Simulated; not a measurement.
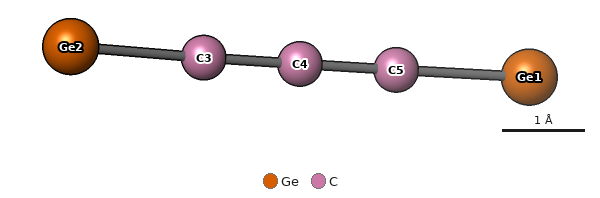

**Figure 1.** The structure (ball-and-stick view, seen at a tilt; atoms are numbered from 1 in the order of the input). Sticks mark near contacts.

## Two runs on C$_{3}$Ge$_{2}$

System: C$_{3}$Ge$_{2}$.
Method of run 1: RKS r2SCAN-D4/def2-TZVP.

The geometry comes from this level: PBE-D4/def2-SVP. Text and figures count atoms from 1; the logs count them from 0 in places.

Input file, run 1:
```yaml
crystal:
  periodic: [false, false, false]
  atoms:
    - {symbol: Ge, position_ang: [-1.635956, -2.408109, 1.050294]}
    - {symbol: Ge, position_ang: [1.637284, 2.418749, -1.023192]}
    - {symbol: C, position_ang: [0.681863, 1.015047, -0.450034]}
    - {symbol: C, position_ang: [-0.000229, -0.004288, -0.010393]}
    - {symbol: C, position_ang: [-0.682962, -1.021410, 0.433334]}
basis:
  gaussian: {orbitals: def2-TZVP, initial_orbitals: start.molden}
hamiltonian: {xc: r2scan, dispersion: d4}
scf: {omitted_lower_state_checks: [starts]}
output: {orbitals: {seedname: orbitals}}
```

Launched with:
```bash
dft run in.yaml --threads 4 --pin off --events-out ev --progress --plain --max-ram 4787MiB
```

Hardware: 4 threads of Arm Neoverse V2, 23 GiB of memory available, shared host.

Output (run 1):
```
Functional definition: r2SCAN
  parameter k0 = 0.174
  parameter k1 = 0.065
  parameter a1 = 4.9479
  exchange = r2scan_x(k0 = k0, k1 = k1, a1 = a1)
  correlation = r2scan_c
these checks for a lower state are left out or cut short: starts
1256 factors; their error is unknown
mean field evaluation 1: about -116142.2497 eV, gradient 8.5e0 eV
mean field evaluation 2: about -116142.3197 eV, gradient 1.0e-1 eV
mean field evaluation 4: about -116142.3051 eV, gradient 3.5e-4 eV
mean field -116142.30514627 eV, -4268.1509900434 hartree, gradient 1.8e-5 eV, S^2 0.000000; 0 other end points of the search recorded, 0 dependent functions left out
reference -116142.30515561 eV, -4268.1509903868 hartree; 41, 41 occupied and 148, 148 virtual orbitals, 1256 factors
Total energy: -116142.34472416 eV, -4268.1524445041 hartree
Checks for a lower state left out: starts
```

The input of run 2 differs as follows (lines with − go, lines with + come):
```diff
+total_charge: 1
+magnetization: {spin_polarized: true, initial_magnetization: 1}
```

Predict how the results change.

The two differ by one electron: at this geometry, removing it changes the energy by 7.93 eV. The HOMO goes from −5.74 to −10.74 eV. The LUMO goes from −3.75 to −10.08 eV. On the same kind of shared host run 2 took about 8.8 times as long.

Output (run 2):
```
Functional definition: r2SCAN
  parameter k0 = 0.174
  parameter k1 = 0.065
  parameter a1 = 4.9479
  exchange = r2scan_x(k0 = k0, k1 = k1, a1 = a1)
  correlation = r2scan_c
these checks for a lower state are left out or cut short: starts
1256 factors; their error is unknown
mean field evaluation 1: about -116134.3304 eV, gradient 6.1e0 eV
mean field evaluation 2: about -116134.3983 eV, gradient 1.0e-1 eV
mean field evaluation 4: about -116134.3806 eV, gradient 6.1e-4 eV
mean field evaluation 8: about -116134.3806 eV, gradient 2.1e-3 eV
mean field evaluation 16: about -116134.3806 eV, gradient 3.5e-5 eV
mean field -116134.38055561 eV, -4267.8597667083 hartree, gradient 3.8e-6 eV, S^2 0.777053; 0 other end points of the search recorded, 0 dependent functions left out
reference -116134.38056818 eV, -4267.8597671702 hartree; 41, 40 occupied and 148, 149 virtual orbitals, 1256 factors
Total energy: -116134.41728555 eV, -4267.8611165086 hartree
Checks for a lower state left out: starts
```

The two runs side by side:

| quantity | run 1 | run 2 |
| --- | --- | --- |
| outcome | converged | converged |
| total energy (hartree) | −4268.152445 | −4267.861117 |
| HOMO (eV) | −5.74 | −10.74 |
| LUMO (eV) | −3.75 | −10.08 |
| basis functions | 189 | 189 |
| ⟨S²⟩ | – | 0.777 |
| wall time (shared host) | 2.9 s | 26 s |
